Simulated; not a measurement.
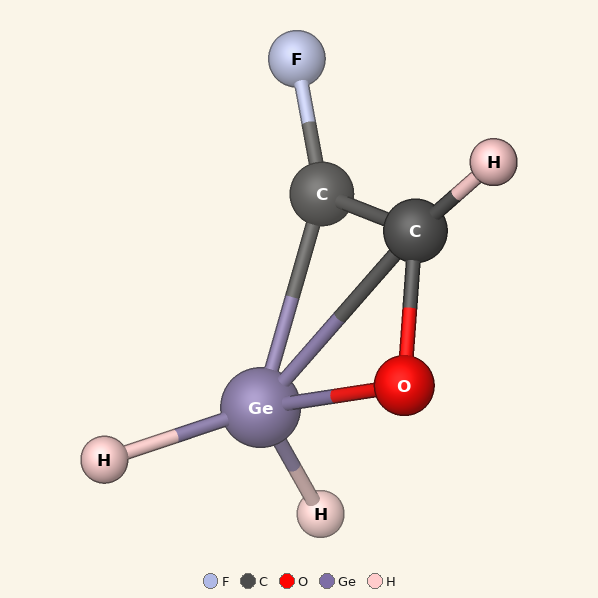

Atoms fade into the background with distance from the viewer. The geometry was computed by an optimisation with PBE0-D4/def2-TZVP. No frequency run is at hand to confirm it as a minimum.

### Which symmetry elements does this geometry have?

It has 1 mirror plane, so the point group is Cs. The group has 2 operations. The geometry is achiral, and symmetry allows a dipole moment.

Time and hardware: the PBE0-D4/def2-TZVP relaxation behind this (8 atoms in its input) took 27 s of wall time on 4 threads of Arm Neoverse V1. The host was shared with other jobs. The program was a development build.
